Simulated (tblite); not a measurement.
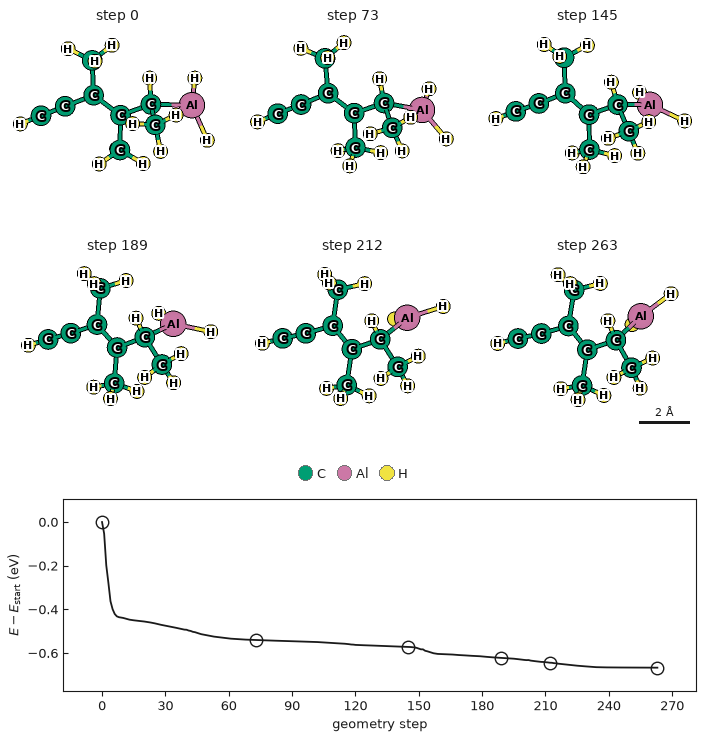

Frames of a relaxation of C$_{8}$H$_{13}$Al, marked on the history of the run. A ball-and-stick model, seen at a tilt.

Theory: tblite 0.8.0, GFN2-xTB geometry optimisation, gas phase. 

**What happens along the run?**

The atom that moves furthest after the best rigid fit is an H atom (3.17 Å). Largest moves by element: H 3.17 Å, Al 1.15 Å, C 0.66 Å. Some distances before and after: Al–H 4.049 → 2.108 Å, Al–C 4.487 → 2.917 Å, Al–C 4.001 → 2.957 Å, Al–H 1.598 → 1.550 Å. Bond angles that change, for instance: C–C–Al 111.1° → 94.9°, C–C–Al 111.6° → 122.8°, C–C–C 111.4° → 116.2°. Among other motions, groups turn about C–C by about 60°, C–C by about 50°. After 263 geometry steps the energy has fallen by 0.667 eV. From step 0 to 73: an H atom moves most (0.74 Å), energy −0.540 eV. From step 73 to 145: an H atom moves most (1.02 Å), energy −0.032 eV. From step 145 to 189: an H atom moves most (0.81 Å), energy −0.050 eV. From step 189 to 212: an H atom moves most (1.03 Å), energy −0.023 eV. From step 212 to 263: an H atom moves most (0.57 Å), energy −0.023 eV.

Run time: the GFN2-xTB geometry optimisation behind this (22 atoms in its input) took 2.5 s on one thread of Arm Neoverse V1, with a peak memory of 0.19 GiB. The host was shared, so the time is rough.
